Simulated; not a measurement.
Single-point calculation, with input and output: BeBr2

System: BeBr2 (P6₃/mmc, 6 atoms in the cell).
Method: DFT, PBE, plane waves, PAW.

The structure was built on a prototype by a generator. The geometry comes from this level: r2scan-rvv10.

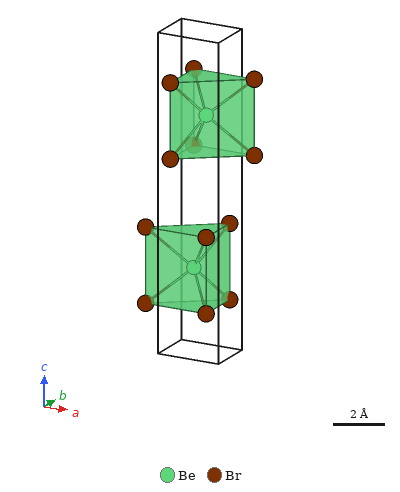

Fig. 1: The structure as given in the input (polyhedral view of the cell of the calculation, seen slightly off an axis; polyhedra are completed across the faces of the cell).

The input:
```yaml
crystal:
  lattice:
    - [3.430171782, 0.0, 0.0]
    - [-1.715085891, 2.9706159025, 0.0]
    - [0.0, 0.0, 12.8866321721]
  atoms:
    - { symbol: Be, position: [0.3333333333, 0.6666666667, 0.25] }
    - { symbol: Be, position: [0.6666666667, 0.3333333333, 0.75] }
    - { symbol: Br, position: [0.6666666667, 0.3333333333, 0.3687544865] }
    - { symbol: Br, position: [0.6666666667, 0.3333333333, 0.1312455135] }
    - { symbol: Br, position: [0.3333333333, 0.6666666667, 0.8687544865] }
    - { symbol: Br, position: [0.3333333333, 0.6666666667, 0.6312455135] }
kpoints:
  mp_grid: { grid: [6, 6, 2] }
hamiltonian:
  xc: pbe
scf:
  occupations: { method: fixed }
  n_extra_bands: 5
  max_iter: 95
output:
  forces: true
  stress: true
  eigenvalues: true
total_charge: -1
```

Command:
```bash
dft run input.yaml --threads 4 --pin off --max-ram 4608MiB --backend cpu --events-out ev --progress --plain --runs-dir out
```

Log:
```
Error: inconsistent input (scf.occupations.method, magnetization): a σ = 0 step fill (method: fixed, or a smearing width below the step floor) cannot realise an odd electron count (33) without a locked total moment — the per-k integer fill puts the same N_el/2 bands in each spin channel; set magnetization.spin_polarized: true with magnetization.spin_locking.lock_magnetization: hard and an odd magnetization.initial_magnetization (the unpaired electron then fills one channel), or use a smearing method with a finite width, such as fermi_dirac
```

What the run reported:

| quantity | value |
| --- | --- |
| outcome | refused by the program |
| space group (tolerance 0.01 Å) | P6₃/mmc (194) |
| hardware | 4 CPU threads, shared host |

Diagnosis:

Some settings of this run were drawn to be unusual or wrong. The program refused the input: “inconsistent input (scf.occupations.method, magnetization): a σ = 0 step fill (method: fixed, or a smearing width below the step floor) cannot realise an odd electron count (33) without a locked total moment — the per-k integer fill puts the same N_el/2 bands in each spin channel …”

Cost: the run behind this (6 atoms in its input) lasted 0.05 s of wall time on 4 threads (processor not recorded). The program was a development build.
